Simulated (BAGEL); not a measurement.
**GaHCl (SMILES [Cl][GaH]): ROHF/6-31G(d) (density fitting with qzvpp-jkfit, spherical functions)**

Aim: the energy change on altering one bond length of GaHCl at ROHF/6-31G* (density fitting with qzvpp-jkfit, spherical functions), from 2 runs. 

Program for the calculation: BAGEL 1.2.2.

4 further runs of the same task are left out: 2 that didn't finish, 2 set aside as unsound or not needed.

### Step 1. Starting point

GaHCl has 3 atoms, charge 0, and is taken as a doublet. SMILES: `[Cl][GaH]`. The coordinates come from a PBE0-D4/def2-TZVP relaxation.

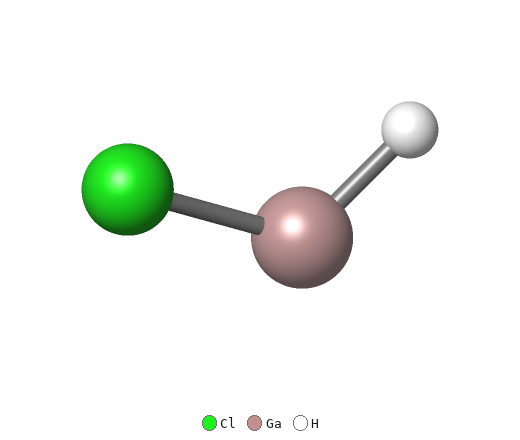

The structure, seen from a chosen angle (chlorine green, gallium pink, hydrogen white).

### Step 2. A single-point energy at ROHF/6-31G(d) (density fitting with qzvpp-jkfit, spherical functions)

The input, input.json:

```json
{ "bagel" : [

{
  "title" : "molecule",
  "basis" : "6-31gs.json",
  "df_basis" : "qzvpp-jkfit",
  "angstrom" : true,
  "geometry" : [
    { "atom" : "Cl", "xyz" : [    1.530700,   -0.191300,    0.805700 ] },
    { "atom" : "Ga", "xyz" : [   -0.331100,   -0.583500,   -0.232800 ] },
    { "atom" : "H", "xyz" : [   -1.210500,    0.710000,   -0.586300 ] }
  ]
},
{
  "title" : "rohf",
  "nopen" : 1
},
{
  "title" : "print",
  "file" : "orbitals.molden",
  "orbitals" : true
}

]}
```

The basis set 6-31G* is read from a file made from the Basis Set Exchange's data (not shown).

Command:

```sh
$ BAGEL_NUM_THREADS=1 BAGEL input.json > input.out
```

Log:

```text
* using 1 threads per process

  ===============================================================
  ===============================================================

  *** Geometry ***

  { "atom" : "Cl", "xyz" : [      2.892604,     -0.361505,      1.522552 ] },
  { "atom" : "Ga", "xyz" : [     -0.625688,     -1.102655,     -0.439928 ] },
  { "atom" : "H", "xyz" : [     -2.287513,      1.341706,     -1.107946 ] },

  Number of auxiliary basis functions:      412

  Since a DF basis is specified, we compute 2- and 3-index integrals:
    o Being stored without compression. Storage requirement is 0.009 GB

  Number of basis functions:       52
  Number of electrons      :       49

    * METHOD: MOLECULE                             0.15

  *** Open-shell HF ***

  === Nuclear Repulsion ===
   141.6931163696

      * DIIS with orbital gradients will be used.

  === ROHF iteration (6-31gs.json) ===
      0      -2382.97938970          0.02188687           0.06
      1      -2383.03301587          0.01262642           0.06
      2      -2383.04430100          0.00852764           0.06
      3      -2383.04826502          0.00164122           0.06
      4      -2383.04926429          0.00095258           0.06
      5      -2383.04968008          0.00019044           0.06
      6      -2383.04980950          0.00004023           0.06
      7      -2383.04981393          0.00001083           0.06
      8      -2383.04981782          0.00000348           0.06
      9      -2383.04981780          0.00000097           0.06
     10      -2383.04981795          0.00000047           0.06
     11      -2383.04981798          0.00000021           0.06
     12      -2383.04981798          0.00000006           0.06
     13      -2383.04981798          0.00000003           0.06
     14      -2383.04981799          0.00000001           0.06
    * SCF iteration converged.

    * S^2 (ROHF) is 0.7500

    * Permanent dipole moment:
           (    0.829364,     0.297138,     0.473958) a.u.

    * METHOD: ROHF                                 1.02

    * METHOD: PRINT                                0.01

  ===============================================================
```

Wall time 1.3 s (1 thread of Arm Neoverse V1, shared host); peak memory 0.081 GiB.

### Step 3. The distorted shape

The input, hf.json:

```json
{ "bagel": [

{
  "title": "molecule",
  "basis": "6-31gs.json",
  "df_basis": "qzvpp-jkfit",
  "angstrom": true,
  "geometry": [
    { "atom": "Cl", "xyz": [       2.089228,      -0.073642,       1.117243 ] },
    { "atom": "Ga", "xyz": [      -0.331100,      -0.583500,      -0.232800 ] },
    { "atom": "H", "xyz": [      -1.210500,       0.710000,      -0.586300 ] }
  ]
},

{ "title": "rohf", "nopen": 1 },

{ "title": "print", "file": "orbitals.molden", "orbitals": true }

]}
```

The basis set 6-31G* is read from a file made from the Basis Set Exchange's data (not shown).

Command:

```sh
$ BAGEL_NUM_THREADS=1 BAGEL hf.json > hf.out
```

Log:

```text
* using 1 threads per process

  ===============================================================
  ===============================================================

  *** Geometry ***

  { "atom" : "Cl", "xyz" : [      3.948069,     -0.139163,      2.111283 ] },
  { "atom" : "Ga", "xyz" : [     -0.625688,     -1.102655,     -0.439928 ] },
  { "atom" : "H", "xyz" : [     -2.287513,      1.341706,     -1.107946 ] },

  Number of auxiliary basis functions:      412

  Since a DF basis is specified, we compute 2- and 3-index integrals:
    o Being stored without compression. Storage requirement is 0.009 GB

  Number of basis functions:       52
  Number of electrons      :       49

    * METHOD: MOLECULE                             0.15

  *** Open-shell HF ***

  === Nuclear Repulsion ===
   111.5663018467

      * DIIS with orbital gradients will be used.

  === ROHF iteration (6-31gs.json) ===
      0      -2382.90315088          0.02367016           0.06
      1      -2382.97793822          0.01366540           0.06
      2      -2382.99508568          0.00886049           0.06
      3      -2383.00110756          0.00197707           0.06
      4      -2383.00259532          0.00135338           0.06
      5      -2383.00362176          0.00039179           0.06
      6      -2383.00385710          0.00006810           0.06
      7      -2383.00389036          0.00001921           0.06
      8      -2383.00389979          0.00000804           0.06
      9      -2383.00389936          0.00000297           0.06
     10      -2383.00389985          0.00000136           0.06
     11      -2383.00390001          0.00000044           0.06
     12      -2383.00390009          0.00000014           0.06
     13      -2383.00390012          0.00000004           0.06
     14      -2383.00390012          0.00000002           0.06
     15      -2383.00390012          0.00000001           0.06
    * SCF iteration converged.

    * S^2 (ROHF) is 0.7500

    * Permanent dipole moment:
           (    2.293589,     0.562663,     1.286716) a.u.

    * METHOD: ROHF                                 1.07

    * METHOD: PRINT                                0.01

  ===============================================================
```

Run time: 1.4 s. Hardware: 1 thread of Arm Neoverse V1, shared host; peak memory 0.081 GiB.

### Step 4. Outcome

At ROHF/6-31G* (density fitting with qzvpp-jkfit, spherical functions):

```
                                                           quantity           value
                                          first shape: total energy  -2383.04982 Eh
                                         first shape: dipole moment          2.54 D
                                                  first shape: ⟨S²⟩           0.750
                                      distorted shape: total energy  -2383.00390 Eh
                                     distorted shape: dipole moment          6.84 D
                                              distorted shape: ⟨S²⟩           0.750
energy change with the Cl1–Ga2 bond stretched from 2.168 to 2.818 Å        1.249 eV
```

In words: With the Cl1–Ga2 bond stretched from 2.168 to 2.818 Å the energy rises by 1.25 eV (121 kJ/mol). The first shape isn't relaxed at this level, so the change isn't measured from a minimum.
